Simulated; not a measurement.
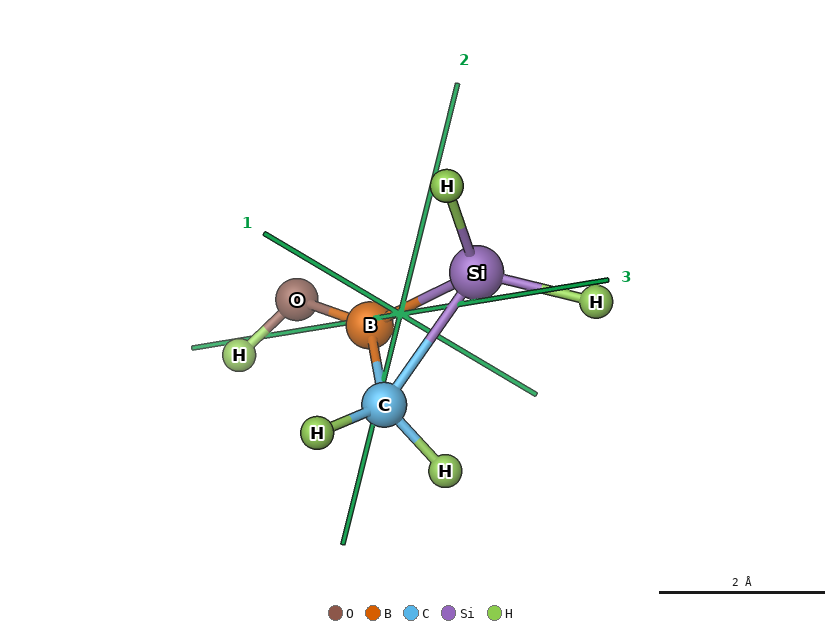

The three principal axes of inertia are drawn and numbered. Distant atoms are faded towards the background colour. The computed structure is the end point of a PBE-D4/def2-SVP optimisation. No frequency run is at hand to confirm it as a minimum. Masses are those of the most abundant isotopes; constants are for the rigid equilibrium geometry.

> Which line is the a axis (least moment of inertia), which b and which c?

a is line 3, b is line 2, c is line 1; the moments are 39.8, 129, 159 u Å².

> Classify the rotor and give the rotational constants (MHz).

An asymmetric top (C1): A = 12711, B = 3918, C = 3175 MHz. Ray's parameter κ is −0.84, nearer the prolate limit.

The calculation behind this (9 atoms in its input) took 65 s on 2 threads of AMD EPYC 7571. The host was shared with other jobs. The program was a development build.
